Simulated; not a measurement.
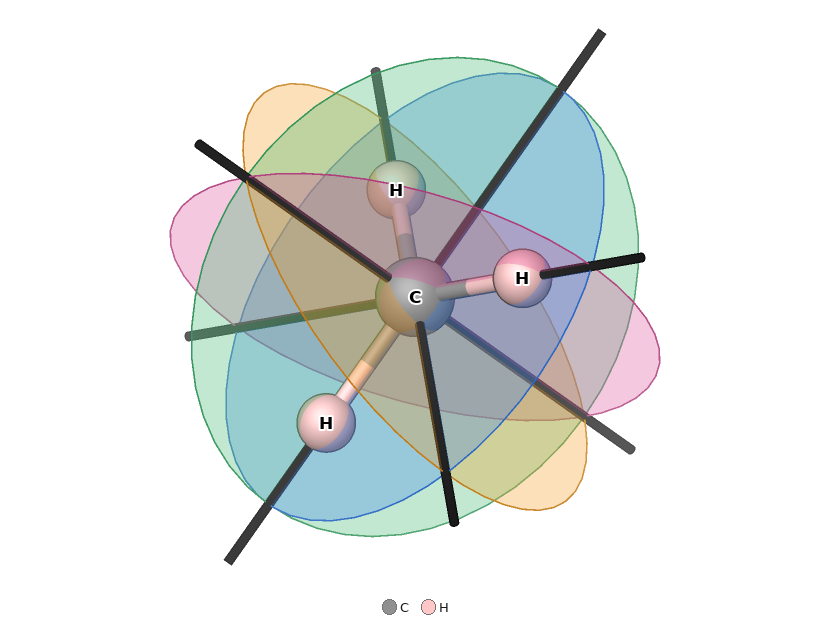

All proper rotation axes (lines) and mirror planes (discs) of the structure are drawn in. Depth is shown by fading: the farther an atom, the more it takes the colour of the background. State: neutral, doublet. The computed structure is the end point of a PBE0-D4/def2-TZVP optimisation.

### Name the symmetry elements and the point group.

It has 1 C3 axis, 3 C2 axes, 1 S3 axis and 4 mirror planes. Point group D3h. The group has 12 operations. The geometry is achiral, and symmetry forbids a dipole moment.

The PBE0-D4/def2-TZVP relaxation behind this took 14 s (wall time) on one NVIDIA H100 GPU, with 4 threads (processor not recorded). Shared GPU; development build.
